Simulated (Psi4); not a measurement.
**CH4S2 (methyl hydrodisulfide) at HF/aug-cc-pVDZ**

What is the vertical singlet–triplet gap of CH4S2 (methyl hydrodisulfide) at HF/aug-cc-pVDZ? 

The results are computed with Psi4 1.11.

2 further runs of the same task are left out: 2 set aside as unsound or not needed.

## 1. The system as given

CH4S2 has 7 atoms, charge 0, and is taken as a singlet. As SMILES, `CSS`. The shape is that of a PBE0-D4/def2-TZVP optimisation. This is one conformer, not always the lowest.

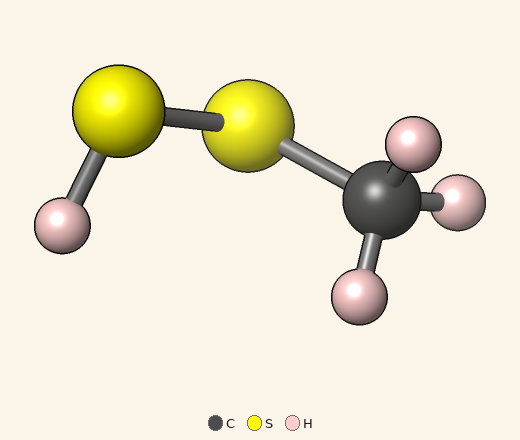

Viewed from a chosen angle; carbon dark grey, sulfur yellow, hydrogen pink.

## 2. Energy and gradient at HF/aug-cc-pVDZ

Contents of ch4s2.in:

```
memory 1.6 GB

molecule {
  0 1
  C
  S 1 1.802444
  S 2 2.036867 1 103.00152
  H 1 1.089785 2 111.10363 3 66.36618
  H 1 1.089247 4 110.3557 2 123.27932
  H 1 1.092726 5 109.30298 4 -120.12181
  H 3 1.348768 2 99.27326 1 -87.63011
  symmetry c1
  no_reorient
  no_com
}

set globals {
  basis aug-cc-pVDZ
  puream true
  e_convergence 1e-09
  d_convergence 1e-08
  scf_type pk
}

e = gradient('scf')
print_variables()
```

Command:

```bash
psi4 ch4s2.in ch4s2.out -n 1
```

ch4s2.out, shortened:

```text
[...]
  Running in c1 symmetry.
[...]
  Nuclear repulsion =  150.145597184467590
[...]
  Multiplicity = 1
[...]
  Nalpha       = 21
  Nbeta        = 21
[...]
    Number of basis functions: 113
[...]
   @RHF iter   1:  -835.19209823947699   -2.93306e-01   2.80140e-03 DIIS/ADIIS
[...]
   @RHF iter  12:  -835.26595388839053   -6.25278e-12   4.37291e-09 DIIS
[...]
    Orbital Energies [Eh]
    ---------------------
    Doubly Occupied:
       1A    -91.984927     2A    -91.981125     3A    -11.269171
       4A     -8.986066     5A     -8.982225     6A     -6.668017
       7A     -6.666368     8A     -6.664258     9A     -6.664152
      10A     -6.662222    11A     -6.660088    12A     -1.085149
      13A     -0.971616    14A     -0.822560    15A     -0.611283
      16A     -0.600508    17A     -0.563243    18A     -0.517096
      19A     -0.458141    20A     -0.374874    21A     -0.359738
[...]
  @RHF Final Energy:  -835.26595388839053
   => Energetics <=
    Nuclear Repulsion Energy =            150.1455971844675901
    One-Electron Energy =               -1451.7174494087637413
    Two-Electron Energy =                 466.3058983359056811
    Total Energy =                       -835.2659538883905270
[...]
 Multipole Moments:
 ------------------------------------------------------------------------------------
     Multipole            Electronic (a.u.)      Nuclear  (a.u.)        Total (a.u.)
 ------------------------------------------------------------------------------------
 L = 1.  Multiply by 2.5417464519 to convert [e a0] to [Debye]
 Dipole X            :          0.8268236           -1.1752013           -0.3483776
 Dipole Y            :         -1.0501917            1.0706481            0.0204565
 Dipole Z            :          4.3383066           -5.0230278           -0.6847213
 Magnitude           :                                                    0.7685237
[...]
  -Total Gradient:
     Atom            X                  Y                   Z
    ------   -----------------  -----------------  -----------------
       1        0.000005017605    -0.000424515331     0.009039622759
       2       -0.000280365298    -0.015001890798    -0.003865888130
       3        0.003703717496     0.015496277064    -0.003404050867
       4       -0.001716539640    -0.000632199784    -0.000668696854
       5        0.001522406603    -0.000985491213    -0.000722418455
       6        0.000211237092     0.001857918300    -0.000278303271
       7       -0.003445473856    -0.000310098252    -0.000100265174
[...]
```

Run time: 40 s. Hardware: 1 thread of AMD EPYC 7R43 (Zen 3), shared host; peak memory 0.59 GiB.

## 3. The triplet: the energy at UHF/aug-cc-pVDZ

Contents of ch4s2.in:

```
memory 1600 MB

molecule {
  0 3
  C     -1.43184548     1.00344457    -0.48093530
  S      0.77611052     0.59224017     2.07983257
  S      3.66398998    -1.34567397     0.43047961
  H     -2.21192443    -0.80426744    -1.08489177
  H     -0.53913886     1.96399236    -2.06754935
  H     -2.95269707     2.18490135     0.26418371
  H      2.81115658    -3.72313841     0.77214209
  units au
  symmetry c1
  no_reorient
  no_com
}

set basis aug-cc-pVDZ
set reference uhf
set puream true
set e_convergence 1e-09
set d_convergence 1e-08
set scf_type pk
set maxiter 100

result, w = energy("scf", return_wfn=True)
```

Command:

```bash
psi4 -i ch4s2.in -o ch4s2.out -n 1
```

ch4s2.out, shortened:

```text
[...]
  Running in c1 symmetry.
[...]
  Nuclear repulsion =  150.145612622069592
[...]
  Multiplicity = 3
[...]
  Nalpha       = 22
  Nbeta        = 20
[...]
    Number of basis functions: 113
[...]
   @UHF iter   1:  -835.01831983250770   -1.19527e-01   2.93543e-03 ADIIS/DIIS
[...]
   @UHF iter  20:  -835.11636522214371   -5.34328e-12   4.59060e-09 DIIS
[...]
   @S^2 Observed:                2.028647944E+00
[...]
    Orbital Energies [Eh]
    ---------------------
    Alpha Occupied:
       1A    -92.035542     2A    -91.928034     3A    -11.288702
       4A     -9.039195     5A     -8.936421     6A     -6.731503
       7A     -6.720354     8A     -6.712967     9A     -6.624324
      10A     -6.614361    11A     -6.611931    12A     -1.140353
      13A     -0.984893    14A     -0.873875    15A     -0.648059
      16A     -0.633704    17A     -0.584092    18A     -0.543909
      19A     -0.505502    20A     -0.448705    21A     -0.362133
      22A     -0.192267
    Alpha Virtual:
      23A      0.030106    24A      0.047732    25A      0.055519
[...]
  @UHF Final Energy:  -835.11636522214371
   => Energetics <=
    Nuclear Repulsion Energy =            150.1456126220695921
    One-Electron Energy =               -1451.4038301565344682
    Two-Electron Energy =                 466.1418523123211912
    Total Energy =                       -835.1163652221437133
  UHF NO Occupations:
  HONO-2 :   20  A 1.9935445
  HONO-1 :   21  A 1.0000000
[...]
 Multipole Moments:
 ------------------------------------------------------------------------------------
     Multipole            Electronic (a.u.)      Nuclear  (a.u.)        Total (a.u.)
 ------------------------------------------------------------------------------------
 L = 1.  Multiply by 2.5417464519 to convert [e a0] to [Debye]
 Dipole X            :        -60.9137812           59.5579313           -1.3558498
 Dipole Y            :          6.6879862           -6.4127855            0.2752006
 Dipole Z            :        -35.3220835           35.1632678           -0.1588158
 Magnitude           :                                                    1.3925827
[...]
```

Run time: 15 s. Hardware: 1 thread of AMD EPYC 7R43 (Zen 3), shared host; peak memory 0.59 GiB.

## 4. Outcome

Level: HF/aug-cc-pVDZ.

| quantity | value |
| --- | --- |
| singlet: total energy | -835.26595 Eh |
| singlet: dipole moment | 1.95 D |
| singlet: HOMO energy | -9.79 eV |
| singlet: LUMO energy | 0.97 eV |
| singlet: HOMO–LUMO gap | 10.76 eV |
| singlet: largest force on an atom | 0.838 eV/Å |
| triplet: total energy | -835.11637 Eh |
| triplet: dipole moment | 3.54 D |
| triplet: HOMO energy (highest over α and β) | -5.23 eV |
| triplet: LUMO energy (lowest over α and β) | -0.48 eV |
| triplet: ⟨S²⟩ | 2.029 |
| vertical energy of the triplet above the singlet | 4.071 eV |

In words: At this shape the triplet lies 4.07 eV (393 kJ/mol) above the singlet. The largest force (singlet) is 0.84 eV/Å: the shape isn't a stationary point for this species at this level.
